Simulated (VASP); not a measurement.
# ScB2: convergence with the SCF threshold and SCF solver

Aim: find what the SCF threshold and SCF solver change for ScB2, and what they cost. The atoms are off their equilibrium sites, so that forces can be compared too. The series runs use LDA. The SCF threshold tried: EDIFF = 0.01; EDIFF = 0.001; EDIFF = 1E-04; EDIFF = 1E-05; EDIFF = 1E-06; EDIFF = 1E-08. The SCF solver tried: ALGO = Normal; ALGO = Fast; ALGO = VeryFast; ALGO = All; ALGO = Damped; AMIX = 0.1, BMIX = 0.01; AMIX = 0.8; IMIX = 1, AMIX = 0.2. The atoms of the start are displaced at random from the sites of a P6/mmm cell.

Method: LDA; plane waves and PAW (Sc_sv, B), in VASP 6.6.1.

## 1. The starting structure

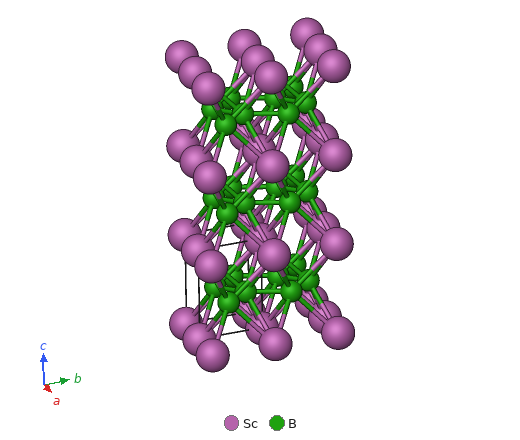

The cell as given, slightly off an axis (scandium purple, boron green). 2×2×3 cells are drawn. Some periodic images of atoms are drawn too.

## 2. SCF threshold: EDIFF = 0.01

EDIFF stops the electronic loop; forces need it tighter than energies do. LDA, the lowest rung, knows the local density alone.

The input, INCAR:

```
SYSTEM = ScB2
PREC = Accurate
ENCUT = 420
EDIFF = 0.01
NELM = 100
ISMEAR = -1
SIGMA = 0.05
LREAL = .FALSE.
ALGO = Normal
GGA = CA
NBANDS = 14
LASPH = .TRUE.
LORBIT = 11
LWAVE = .FALSE.
LCHARG = .FALSE.
KPAR = 4
ISIF = 2
```

The input, POSCAR:

```
ScB2
1.0
    3.1500000000      0.0000000000      0.0000000000
   -1.5750000000      2.7279800219      0.0000000000
    0.0000000000      0.0000000000      3.5200000000
Sc B
1 2
Direct
    0.0075380000     -0.0071900000     -0.0072680000
    0.3145570000      0.6777540000      0.5006310000
    0.6806540000      0.3277610000      0.4873760000
```

The input, KPOINTS:

```
Automatic mesh
0
Gamma
10 10 8
0 0 0
```

Potentials, in the order of the species: Sc_sv and B (PBE family, release 64).

Run with:

```console
$ mpirun -np 4 vasp_std
```

The log of the run:

```text
[banner, memory and clock lines left out]
running    4 mpi-ranks, on    1 nodes
 distrk:  each k-point on    1 cores,    4 groups
 distr:  one band on    1 cores,    1 groups

 POSCAR found type information on POSCAR ScB
 POSCAR found :  2 types and       3 ions
|                                                                             |
|               ----> ADVICE to this user running VASP <----                  |
|                                                                             |
|     You enforced a specific xc type in the INCAR file but a different       |
|     [... a line on the potential file left out ...]
|     I HOPE YOU KNOW WHAT YOU ARE DOING!                                     |
|                                                                             |

 LDA part: xc-table for (Slater(with rela. corr.)+CA(PZ))
 , standard interpolation
 POSCAR, INCAR and KPOINTS ok, starting setup
 FFT: planning ... GRIDC
 FFT: planning ... GRID_SOFT
 FFT: planning ... GRID
 WAVECAR not read
 entering main loop
       N       E                     dE             d eps       ncg     rms          rms(c)
DAV:   1     0.931551952998E+02    0.93155E+02   -0.66006E+03 11464   0.103E+03
DAV:   2    -0.221515991116E+02   -0.11531E+03   -0.11093E+03 11432   0.337E+02
DAV:   3    -0.275930203305E+02   -0.54414E+01   -0.51741E+01 18028   0.693E+01
DAV:   4    -0.276826820809E+02   -0.89662E-01   -0.89564E-01 14542   0.775E+00
DAV:   5    -0.276840923224E+02   -0.14102E-02   -0.14095E-02 13940   0.850E-01    0.121E+01
DAV:   6    -0.241177247096E+02    0.35664E+01   -0.88751E+00 19176   0.348E+01    0.431E+00
DAV:   7    -0.240700846656E+02    0.47640E-01   -0.75456E-01 17388   0.648E+00    0.230E+00
DAV:   8    -0.240662934978E+02    0.37912E-02   -0.15892E-01 18080   0.582E+00    0.923E-01
DAV:   9    -0.240514721362E+02    0.14821E-01   -0.79475E-02 17476   0.406E+00    0.228E-01
DAV:  10    -0.240495847376E+02    0.18874E-02   -0.46153E-03  6124   0.117E+00
   1 F= -.24049585E+02 E0= -.24045722E+02  d E =-.772643E-02
```

It took 13 s on 4 MPI ranks of AMD EPYC 9R45, shared host; peak memory 0.81 GiB; 49 s of CPU time.

Lines that name or quote the potential files are left out of all logs, and their timing lines are given in words.

Parts of OUTCAR (step 2):

```text
ion  position               nearest neighbor table
   1  0.008  0.993  0.993-   2 2.42   2 2.47   3 2.51   3 2.51   3 2.53   3 2.53   3 2.54   2 2.55
                             3 2.56   2 2.57   2 2.59   2 2.60
   2  0.315  0.678  0.501-   3 1.73   3 1.78   3 1.95   1 2.42   1 2.47   1 2.55   1 2.57   1 2.59
                             1 2.60
   3  0.681  0.328  0.487-   2 1.73   2 1.78   2 1.95   1 2.51   1 2.51   1 2.53   1 2.53   1 2.54
                             1 2.56

  LATTYP: Found a hexagonal cell.
 ALAT       =     3.1500000000
 C/A-ratio  =     1.1174603175

 Subroutine GETGRP returns: Found  1 space group operations
 (whereof  1 operations were pure point group operations)

The static configuration has the point symmetry C_1 .

 Found    404 irreducible k-points:

   k-points           NKPTS =    404   k-points in BZ     NKDIM =    404   number of bands    NBANDS=     14

   dimension x,y,z NGX =    24 NGY =   24 NGZ =   24
   dimension x,y,z NGXF=    48 NGYF=   48 NGZF=   48

   ENCUT  =  420.0 eV  30.87 Ry    5.56 a.u.   5.26  5.26  5.88*2*pi/ulx,y,z

   NELECT =      17.0000    total number of electrons

 k-points in reciprocal lattice and weights: Automatic mesh
   0.00000000  0.00000000  0.00000000       0.001
   0.10000000  0.00000000  0.00000000       0.003
   0.00000000  0.10000000  0.00000000       0.003
  -0.10000000  0.10000000  0.00000000       0.003
   0.20000000  0.00000000  0.00000000       0.003
   0.00000000  0.20000000  0.00000000       0.003
  -0.20000000  0.20000000  0.00000000       0.003
   0.30000000  0.00000000  0.00000000       0.003
   0.00000000  0.30000000  0.00000000       0.003
[...]
-0.30000000 -0.40000000  0.50000000       0.003
   0.40000000  0.30000000  0.50000000       0.003

 average (electrostatic) potential at core
       1 -43.3672       2 -25.5721       3 -25.5732

 E-fermi :   5.7273

 k-point     1 :       0.0000    0.0000    0.0000
  band No.  band energies     occupation
    ...
      5      -5.7559      2.00000
      6       4.1559      2.00000
      7       4.1979      2.00000
      8       5.1593      1.99998
      9       5.4687      1.98872
     10       9.6644      0.00000
     11       9.7989      0.00000
     12      10.1973      0.00000
     13      10.7165      0.00000
     14      11.1712      0.00000

 k-point     2 :       0.1000    0.0000    0.0000
  band No.  band energies     occupation
    ...
      5      -5.5770      2.00000
      6       3.7297      2.00000
      7       4.1099      2.00000
      8       5.1273      1.99999
      9       5.4696      1.98850
     10       9.6004      0.00000
     11       9.6741      0.00000
     12       9.9362      0.00000
     13      10.2601      0.00000
     14      12.0152      0.00000

 k-point     3 :       0.0000    0.1000    0.0000
  band No.  band energies     occupation
    ...
      5      -5.5758      2.00000
      6       3.7779      2.00000
      7       4.0990      2.00000
      8       5.0682      2.00000
      9       5.4642      1.98969
     10       9.6079      0.00000
     11       9.6504      0.00000
     12       9.9464      0.00000
     13      10.3545      0.00000
     14      11.8485      0.00000

  Total       -1.4432133     -1.8347925     -1.4317128     -0.2434897      0.0196361     -0.0265624
  in kB      -76.4445815    -97.1858713    -75.8354183    -12.8972414      1.0400931     -1.4069671
  external PRESSURE =     -83.1552904 kB  Pullay stress =       0.0000000 kB

  energy-cutoff  :      420.00
  volume of cell :       30.25
      direct lattice vectors                 reciprocal lattice vectors
     3.150000000  0.000000000  0.000000000     0.317460317  0.183285800  0.000000000
    -1.575000000  2.727980022  0.000000000     0.000000000  0.366571599  0.000000000
     0.000000000  0.000000000  3.520000000     0.000000000  0.000000000  0.284090909

 POSITION                                       TOTAL-FORCE (eV/Angst)
 -----------------------------------------------------------------------------------
     -1.53993      2.70837      3.49442        -0.450502      0.269102      0.048837
     -0.07661      1.84890      1.76222         1.533143     -0.422610     -0.338872
      1.62784      0.89413      1.71556        -1.082641      0.153507      0.290035
 -----------------------------------------------------------------------------------
    total drift:                                0.000161     -0.000037     -0.000815

  FREE ENERGIE OF THE ION-ELECTRON SYSTEM (eV)
  ---------------------------------------------------
  free  energy   TOTEN  =       -24.0495847376 eV

  energy  without entropy=      -24.0418583113  energy(sigma->0) =      -24.04572152

 total charge
# of ion       s       p       d       tot
------------------------------------------
    1        2.207   6.244   1.256   9.707
    2        0.666   1.229   0.000   1.895
    3        0.665   1.228   0.000   1.893
--------------------------------------------------
tot          3.539   8.701   1.256  13.496

[... 3 further parts left out ...]
```

This run has no spin polarisation. Its electron count is odd, so without a moment it is a metal by construction. The PAW data sets were made with PBE, though LDA sets exist; this is a small mismatch.

This step gave:

```
SCF cycles              : 10
electrons               : 17
bands                   : 14
irreducible k-points    : 404
symmetry operations     : 1
free energy (TOTEN)     : -24.05 eV
energy at zero smearing : -24.05 eV
Fermi energy            : 5.727 eV
pressure                : -8.316 GPa
metallic                : yes
```

The series starts at -8.0152 eV an atom and -8.32 GPa, after 10 cycles in 13 s.

## 3. SCF threshold: EDIFF = 0.001

Changes to INCAR since step 2:

```diff
@@ -3,3 +3,3 @@
 ENCUT = 420
-EDIFF = 0.01
+EDIFF = 0.001
 NELM = 100
```

POSCAR is that of step 2.

KPOINTS is that of step 2.

Run with:

```console
$ mpirun -np 4 vasp_std
```

The log of the run:

```text
[banner, memory and clock lines left out]
running    4 mpi-ranks, on    1 nodes
[...]
[... a notice as in an earlier step ...]

 LDA part: xc-table for (Slater(with rela. corr.)+CA(PZ))
 , standard interpolation
 POSCAR, INCAR and KPOINTS ok, starting setup
[...]
entering main loop
       N       E                     dE             d eps       ncg     rms          rms(c)
[... 4 cycles as in an earlier step ...]
DAV:   5    -0.276841220243E+02   -0.14399E-02   -0.14395E-02 15828   0.850E-01    0.121E+01
DAV:   6    -0.241176649745E+02    0.35665E+01   -0.88796E+00 19176   0.348E+01    0.431E+00
DAV:   7    -0.240700826906E+02    0.47582E-01   -0.75441E-01 17388   0.648E+00    0.230E+00
DAV:   8    -0.240662724838E+02    0.38102E-02   -0.15878E-01 18080   0.581E+00    0.922E-01
DAV:   9    -0.240515089384E+02    0.14764E-01   -0.79789E-02 18132   0.406E+00    0.228E-01
DAV:  10    -0.240497988536E+02    0.17101E-02   -0.67380E-03 17792   0.117E+00    0.789E-02
DAV:  11    -0.240497627040E+02    0.36150E-04   -0.19121E-04  6022   0.243E-01
   1 F= -.24049763E+02 E0= -.24045910E+02  d E =-.770456E-02
```

It took 15 s on 4 MPI ranks; peak memory 0.81 GiB.

From OUTCAR (step 3):

```text
  Total       -1.2865394     -1.6800550     -1.2634782     -0.2458988      0.0199152     -0.0272538
  in kB      -68.1458297    -88.9896848    -66.9243149    -13.0248452      1.0548743     -1.4435874
  external PRESSURE =     -74.6866098 kB  Pullay stress =       0.0000000 kB

 POSITION                                       TOTAL-FORCE (eV/Angst)
 -----------------------------------------------------------------------------------
     -1.53993      2.70837      3.49442        -0.450054      0.268719      0.048232
     -0.07661      1.84890      1.76222         1.521042     -0.419072     -0.339793
      1.62784      0.89413      1.71556        -1.070988      0.150352      0.291561
 -----------------------------------------------------------------------------------
    total drift:                                0.000944     -0.000579     -0.000653

  FREE ENERGIE OF THE ION-ELECTRON SYSTEM (eV)
  ---------------------------------------------------
  free  energy   TOTEN  =       -24.0497627040 eV

  energy  without entropy=      -24.0420581421  energy(sigma->0) =      -24.04591042

[... 2 parts as in an earlier step ...]

[... 1 further part left out ...]
[key lines of the parts left out:]
E-fermi :   5.7230
```

Against the run before the energy moves by -0.06 meV an atom and the pressure by +0.85 GPa, after 11 cycles in 15 s.

## 4. SCF threshold: EDIFF = 1E-04

Changes to INCAR since step 3:

```diff
@@ -3,3 +3,3 @@
 ENCUT = 420
-EDIFF = 0.001
+EDIFF = 1E-04
 NELM = 100
```

POSCAR is that of step 3.

KPOINTS is that of step 3.

Run with:

```console
$ mpirun -np 4 vasp_std
```

The log of the run:

```text
[... set-up lines as in an earlier step ...]
 entering main loop
       N       E                     dE             d eps       ncg     rms          rms(c)
[... 4 cycles as in an earlier step ...]
DAV:   5    -0.276841229496E+02   -0.14409E-02   -0.14404E-02 16388   0.850E-01    0.121E+01
DAV:   6    -0.241176579880E+02    0.35665E+01   -0.88801E+00 19176   0.348E+01    0.431E+00
DAV:   7    -0.240700826133E+02    0.47575E-01   -0.75441E-01 17388   0.648E+00    0.230E+00
DAV:   8    -0.240662697490E+02    0.38129E-02   -0.15876E-01 18080   0.581E+00    0.922E-01
DAV:   9    -0.240515086874E+02    0.14761E-01   -0.79776E-02 18132   0.406E+00    0.228E-01
DAV:  10    -0.240498023851E+02    0.17063E-02   -0.67719E-03 18488   0.117E+00    0.789E-02
DAV:  11    -0.240497666117E+02    0.35773E-04   -0.20963E-04 11698   0.242E-01
   1 F= -.24049767E+02 E0= -.24045915E+02  d E =-.770316E-02
```

Elapsed: 15 s, on 4 MPI ranks; peak memory 0.8 GiB; 56 s of CPU time.

OUTCAR, selected parts (step 4):

```text
  Total       -1.2804018     -1.6737629     -1.2568342     -0.2458687      0.0199207     -0.0272238
  in kB      -67.8207304    -88.6564068    -66.5723921    -13.0232521      1.0551637     -1.4419975
  external PRESSURE =     -74.3498431 kB  Pullay stress =       0.0000000 kB

 POSITION                                       TOTAL-FORCE (eV/Angst)
 -----------------------------------------------------------------------------------
     -1.53993      2.70837      3.49442        -0.449869      0.268595      0.048162
     -0.07661      1.84890      1.76222         1.520237     -0.418756     -0.339598
      1.62784      0.89413      1.71556        -1.070368      0.150161      0.291436
 -----------------------------------------------------------------------------------
    total drift:                                0.000651     -0.000432     -0.000623

  FREE ENERGIE OF THE ION-ELECTRON SYSTEM (eV)
  ---------------------------------------------------
  free  energy   TOTEN  =       -24.0497666117 eV

  energy  without entropy=      -24.0420634499  energy(sigma->0) =      -24.04591503

[... 2 parts as in an earlier step ...]

[... 1 further part left out ...]
[key lines of the parts left out:]
E-fermi :   5.7229
```

Against the run before the energy stays within 0.01 meV an atom; the pressure moves by +0.03 GPa, after 11 cycles in 15 s.

## 5. SCF threshold: EDIFF = 1E-05

Changes to INCAR since step 4:

```diff
@@ -3,3 +3,3 @@
 ENCUT = 420
-EDIFF = 1E-04
+EDIFF = 1E-05
 NELM = 100
```

POSCAR is that of step 4.

KPOINTS is that of step 4.

Run with:

```console
$ mpirun -np 4 vasp_std
```

The log of the run:

```text
[... set-up lines as in an earlier step ...]
 entering main loop
       N       E                     dE             d eps       ncg     rms          rms(c)
[... 10 cycles as in an earlier step ...]
DAV:  11    -0.240497714727E+02    0.30912E-04   -0.25825E-04 18318   0.242E-01    0.135E-02
DAV:  12    -0.240497707236E+02    0.74917E-06   -0.46766E-06  7498   0.331E-02
   1 F= -.24049771E+02 E0= -.24045918E+02  d E =-.770501E-02
```

Elapsed: 16 s, on 4 MPI ranks; peak memory 0.8 GiB; 61 s of CPU time.

Parts of OUTCAR (step 5):

```text
  Total       -1.2920903     -1.6877314     -1.2796993     -0.2486847      0.0199002     -0.0273003
  in kB      -68.4398485    -89.3962934    -67.7835209    -13.1724107      1.0540775     -1.4460505
  external PRESSURE =     -75.2065542 kB  Pullay stress =       0.0000000 kB

 POSITION                                       TOTAL-FORCE (eV/Angst)
 -----------------------------------------------------------------------------------
     -1.53993      2.70837      3.49442        -0.449192      0.268140      0.047882
     -0.07661      1.84890      1.76222         1.515578     -0.417503     -0.339050
      1.62784      0.89413      1.71556        -1.066385      0.149363      0.291169
 -----------------------------------------------------------------------------------
    total drift:                               -0.000201      0.000139     -0.000102

  FREE ENERGIE OF THE ION-ELECTRON SYSTEM (eV)
  ---------------------------------------------------
  free  energy   TOTEN  =       -24.0497707236 eV

  energy  without entropy=      -24.0420657141  energy(sigma->0) =      -24.04591822

[... 2 parts as in an earlier step ...]

[... 1 further part left out ...]
[key lines of the parts left out:]
E-fermi :   5.7234
```

Against the run before the energy stays within 0.01 meV an atom; the pressure moves by -0.09 GPa, after 12 cycles in 16 s.

## 6. SCF threshold: EDIFF = 1E-06

Changes to INCAR since step 5:

```diff
@@ -3,3 +3,3 @@
 ENCUT = 420
-EDIFF = 1E-05
+EDIFF = 1E-06
 NELM = 100
```

POSCAR is that of step 5.

KPOINTS is that of step 5.

Run with:

```console
$ mpirun -np 4 vasp_std
```

The log of the run:

```text
[... set-up lines as in an earlier step ...]
 entering main loop
       N       E                     dE             d eps       ncg     rms          rms(c)
[... 11 cycles as in an earlier step ...]
DAV:  12    -0.240497708688E+02    0.60391E-06   -0.61294E-06 16604   0.331E-02
   1 F= -.24049771E+02 E0= -.24045918E+02  d E =-.770501E-02
```

It took 17 s on 4 MPI ranks; peak memory 0.81 GiB; 64 s of CPU time.

From OUTCAR (step 6):

```text
  Total       -1.2912395     -1.6865568     -1.2774954     -0.2483472      0.0198996     -0.0272877
  in kB      -68.3947834    -89.3340761    -67.6667838    -13.1545320      1.0540506     -1.4453859
  external PRESSURE =     -75.1318811 kB  Pullay stress =       0.0000000 kB

 POSITION                                       TOTAL-FORCE (eV/Angst)
 -----------------------------------------------------------------------------------
     -1.53993      2.70837      3.49442        -0.449169      0.268129      0.047944
     -0.07661      1.84890      1.76222         1.515963     -0.417577     -0.339122
      1.62784      0.89413      1.71556        -1.066793      0.149448      0.291178
 -----------------------------------------------------------------------------------
    total drift:                               -0.000002      0.000003     -0.000206

  FREE ENERGIE OF THE ION-ELECTRON SYSTEM (eV)
  ---------------------------------------------------
  free  energy   TOTEN  =       -24.0497708688 eV

  energy  without entropy=      -24.0420658597  energy(sigma->0) =      -24.04591836

[... 2 parts as in an earlier step ...]

[... 1 further part left out ...]
[key lines of the parts left out:]
E-fermi :   5.7234
```

Against the run before the energy stays within 0.01 meV an atom; the pressure moves by +0.01 GPa, after 12 cycles in 17 s.

## 7. SCF threshold: EDIFF = 1E-08

Changes to INCAR since step 6:

```diff
@@ -3,3 +3,3 @@
 ENCUT = 420
-EDIFF = 1E-06
+EDIFF = 1E-08
 NELM = 100
```

POSCAR is that of step 6.

KPOINTS is that of step 6.

Run with:

```console
$ mpirun -np 4 vasp_std
```

The log of the run:

```text
[... set-up lines as in an earlier step ...]
 entering main loop
       N       E                     dE             d eps       ncg     rms          rms(c)
[... 11 cycles as in an earlier step ...]
DAV:  12    -0.240497708697E+02    0.60309E-06   -0.61376E-06 16950   0.331E-02    0.361E-03
DAV:  13    -0.240497708712E+02   -0.15498E-08   -0.23790E-07 18406   0.576E-03    0.274E-04
DAV:  14    -0.240497708697E+02    0.14807E-08   -0.12342E-08 10776   0.957E-04
   1 F= -.24049771E+02 E0= -.24045918E+02  d E =-.770555E-02
```

Wall time 18 s (4 MPI ranks); peak memory 0.81 GiB; 71 s of CPU time.

From OUTCAR (step 7):

```text
  Total       -1.2929277     -1.6884362     -1.2784501     -0.2485384      0.0199093     -0.0273321
  in kB      -68.4842051    -89.4336244    -67.7173507    -13.1646626      1.0545614     -1.4477333
  external PRESSURE =     -75.2117268 kB  Pullay stress =       0.0000000 kB

 POSITION                                       TOTAL-FORCE (eV/Angst)
 -----------------------------------------------------------------------------------
     -1.53993      2.70837      3.49442        -0.449179      0.268138      0.047965
     -0.07661      1.84890      1.76222         1.516282     -0.417656     -0.339154
      1.62784      0.89413      1.71556        -1.067103      0.149518      0.291188
 -----------------------------------------------------------------------------------
    total drift:                                0.000012     -0.000005     -0.000207

  FREE ENERGIE OF THE ION-ELECTRON SYSTEM (eV)
  ---------------------------------------------------
  free  energy   TOTEN  =       -24.0497708697 eV

  energy  without entropy=      -24.0420653217  energy(sigma->0) =      -24.04591810

[... 2 parts as in an earlier step ...]

[... 1 further part left out ...]
[key lines of the parts left out:]
E-fermi :   5.7235
```

Against the run before the energy stays within 0.01 meV an atom; the pressure moves by -0.01 GPa, after 14 cycles in 18 s.

(Continued in part 2 of 3.)

[Lines on the potential files, build, host, timing and source positions are cut from VASP's logs without a mark.]

[Logs are printed without paths, hosts, clocks, repeated set-up lines and the standing remarks that a program may print on its own settings, such as how far it seeks lower states.]

[Hosts, paths, dates, database ids (printed as entryN), source tags and the programs' standing remarks are cut or masked in the printed files.]

[A measured line is paired with the nearest computed mode of its activity, which favours agreement.]

[In band tables of VASP the shares of atoms and orbitals are scaled to a sum of 1 inside the atoms' spheres.]
